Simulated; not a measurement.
# Band structure of 1T-PtS₂ 6 layers in an electric field

1T-PtS₂ 6 layers; a = 3.576 Å in the plane. Computed with PBE (a plane-wave cutoff of 420 eV and 18 × 18 × 1 k-points). The field stands at right angles to the layer. Each panel has its zero at its own valence-band top.

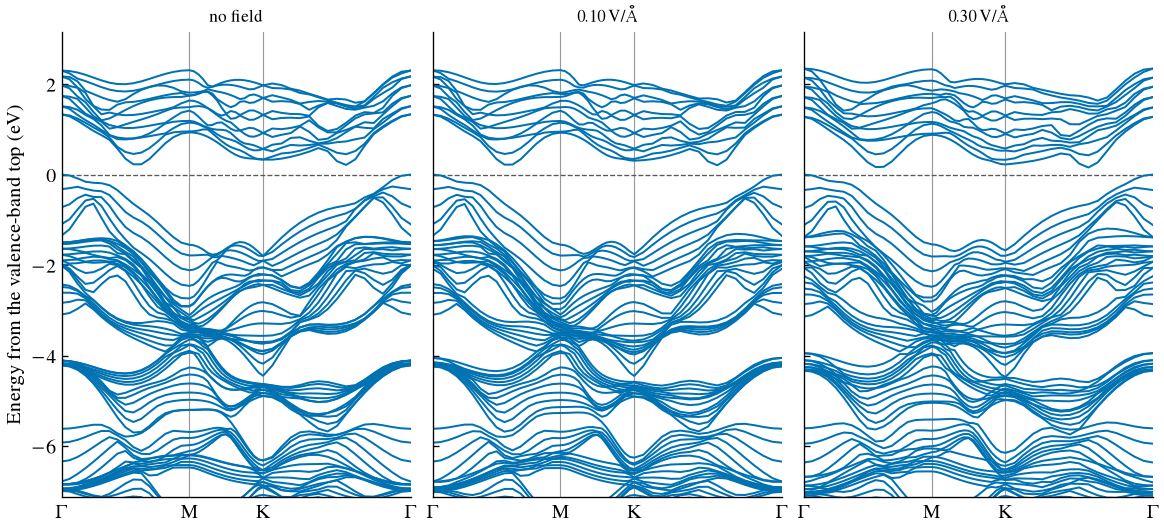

| field | gap on the path (eV) | smallest vertical gap (eV) | valence top | conduction bottom |
| --- | --- | --- | --- | --- |
| no field | 0.21 | 0.85 | Γ | between Γ and K (about 44 % of the way from Γ) |
| 0.10 V/Å | 0.21 | 0.84 | Γ | between Γ and K (about 44 % of the way from Γ) |
| 0.30 V/Å | 0.16 | 0.77 | Γ | between Γ and K (about 44 % of the way from Γ) |

The gap on this path is largest with no field, 0.21 eV, and smallest with 0.30 V/Å, 0.16 eV. Spin–orbit coupling is left out.

Measured cost of the runs behind these results (PBE-D3(BJ), PtS2, 18 atoms, k-mesh 18×18×1, cutoff 420 eV), all on 4 threads of Arm Neoverse V1, shared host:

| run | runs | wall time |
| --- | --- | --- |
| SCF, bands and DOS | 1 | 2.8 min |
| SCF and bands | 2 | 3 to 3.1 min each |
